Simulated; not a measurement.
```json
{"atom": "Ga", "x (Å)": "-0.0697", "y (Å)": "-0.0443", "z (Å)": "-0.8081"}
{"atom": "F", "x (Å)": "0.4636", "y (Å)": "2.0392", "z (Å)": "-0.0698"}
{"atom": "C", "x (Å)": "0.3569", "y (Å)": "-1.1296", "z (Å)": "0.7527"}
{"atom": "Cl", "x (Å)": "-2.0785", "y (Å)": "0.9337", "z (Å)": "-0.6698"}
{"atom": "H", "x (Å)": "-0.4736", "y (Å)": "2.1915", "z (Å)": "-0.1195"}
{"atom": "H", "x (Å)": "0.5048", "y (Å)": "0.0481", "z (Å)": "-2.2500"}
{"atom": "H", "x (Å)": "1.4334", "y (Å)": "-1.2846", "z (Å)": "0.8419"}
{"atom": "H", "x (Å)": "-0.0138", "y (Å)": "-0.6471", "z (Å)": "1.6576"}
{"atom": "H", "x (Å)": "-0.1233", "y (Å)": "-2.1070", "z (Å)": "0.6648"}
```

The product side of a reaction path; geometry: PBE0-D4/def2-TZVP.

Theory: RKS PBE0-D4/def2-TZVPP.

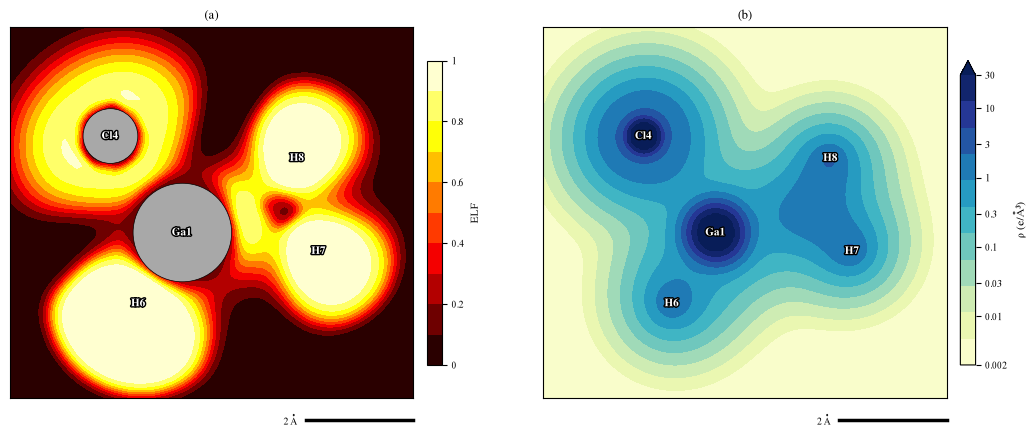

CH₄ClGa···HF. (a) electron localisation function; (b) electron density on the plane of atoms Cl4, Ga1 and H6. Grey discs cover the atomic cores in the ELF map.

Question: What does the map show?

Answer:
- The section cuts through Ga, Cl and H sites.
- Ga–Cl (2.24 Å): ρ is about 0.61 e/Å³ halfway; the ELF peaks at about 0.85 in the valence shell of Cl, 0.9 Å from its nucleus, and is about 0.55 at the midpoint.
- Ga–H (1.55 Å): ρ is about 1 e/Å³ halfway; the ELF climbs to about 1 towards the hydrogen.
- The ELF also peaks beside Cl4, away from the bonds: lone-pair regions.

The PBE0-D4/def2-TZVPP run behind this (9 atoms in its input) took 2.3 s on 4 threads of Arm Neoverse V2. The command was `dft run in.yaml --threads 4 --pin off --events-out ev --progress --plain --max-ram 9574MiB`. The host was shared with other jobs. The program was a development build.
